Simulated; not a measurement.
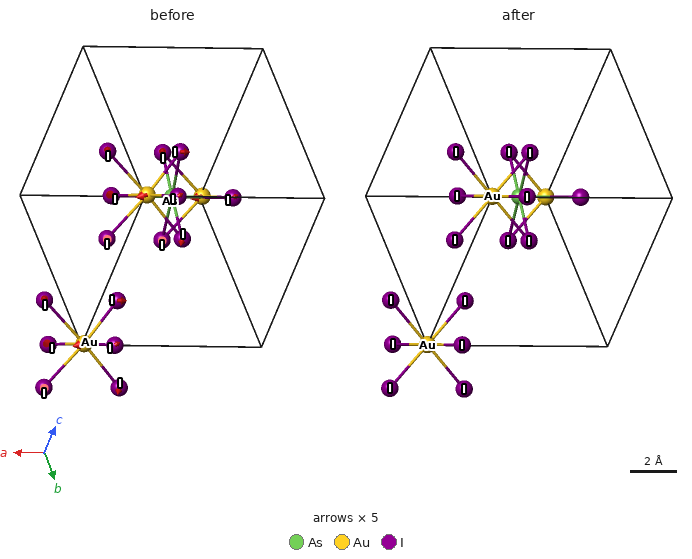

The structure of solid AsAuI₆ (built on the LaAlH6-166 type type) before (left) and after (right) a relaxation, at one scale. The red arrows give the displacements (the part carried along by the change of the cell is left out), magnified 5 times.

A ball-and-stick model of the cell of the calculation, seen from a free direction.

Case: shaken.

Theory: DFT, PBEsol, plane waves, PAW.

Input file:
```yaml
crystal:
  lattice:
    - [6.5216264651, 3.7291774774, 2.4334435663]
    - [-6.5015616327, 3.8033680362, 2.2587673715]
    - [0.0742833249, -7.5365830135, 2.3525790438]
  atoms:
    - { symbol: As, position: [0.4952630489, 0.4916223606, 0.4927300181] }
    - { symbol: Au, position: [-0.0190349904, -0.0122846552, -0.0038347274] }
    - { symbol: I, position: [1.0530439639, 0.3428353272, 0.3421787415] }
    - { symbol: I, position: [0.346893594, 1.0522892323, 0.348502517] }
    - { symbol: I, position: [0.3540384171, 0.3539734778, 1.0648275412] }
    - { symbol: I, position: [-0.0640393842, 0.6390938931, 0.6407975894] }
    - { symbol: I, position: [0.6495876412, -0.0607382008, 0.6566911173] }
    - { symbol: I, position: [0.66492841, 0.6511738311, -0.0479912967] }
kpoints:
  mp_grid: { grid: [4, 4, 4] }
hamiltonian:
  xc: pbesol
scf:
  occupations: { method: fermi_dirac, width: 0.05 }
relax:
  f_tol: 0.01
  cell: {}
  max_steps: 120
```

Launched with:
```bash
dft run input.yaml --threads 4 --pin off --max-ram 4608MiB --backend cpu --events-out ev --progress --plain --runs-dir out
```

Q: What changed between the two?

A: Au2 moves most relative to the cell: 0.11 Å roughly along [3 1 0]. Largest moves by element: Au 0.11 Å, I 0.10 Å, As 0.04 Å. The volume changes by +0.6 %, with a 7.897 → 7.913 Å (+0.2 %), b 7.864 → 7.877 Å (+0.2 %), c 7.896 → 7.919 Å (+0.3 %), α 112.6° → 111.5°, β 110.6° → 111.7°. Among the contacts that change: Au2–I8 2.684 → 2.831 Å, As1–I5 2.737 → 2.865 Å, Au2–I5 2.956 → 2.830 Å, Au2–I3 2.734 → 2.829 Å. Bond angles that change, for instance: I4–Au2–I5 81.5° → 86.3°, I3–Au2–I8 98.2° → 93.7°, I3–Au2–I6 175.7° → 180.0°. Within 0.06 Å the space group is P1 at the start and R-3m at the end; at a tighter tolerance it can be lower. After 4 accepted moves (5 points after the start) the energy has fallen by 0.163 eV per cell of the calculation. Largest force component: 0.65 eV/Å at the start, 0.0063 eV/Å at the end. Pressure: 1.11 GPa at the start and 0.00 GPa at the end. The SCF was repeated once at an unchanged geometry on a basis and grid sized afresh for the cell, which shifted the energy by 0.2 meV per cell of the calculation at most. The run took 3.7 min on 4 threads of Intel(R) Xeon(R) Processor @ 2.50GHz (Skylake/Cascade Lake) (shared host), peak memory 1.4 GiB.
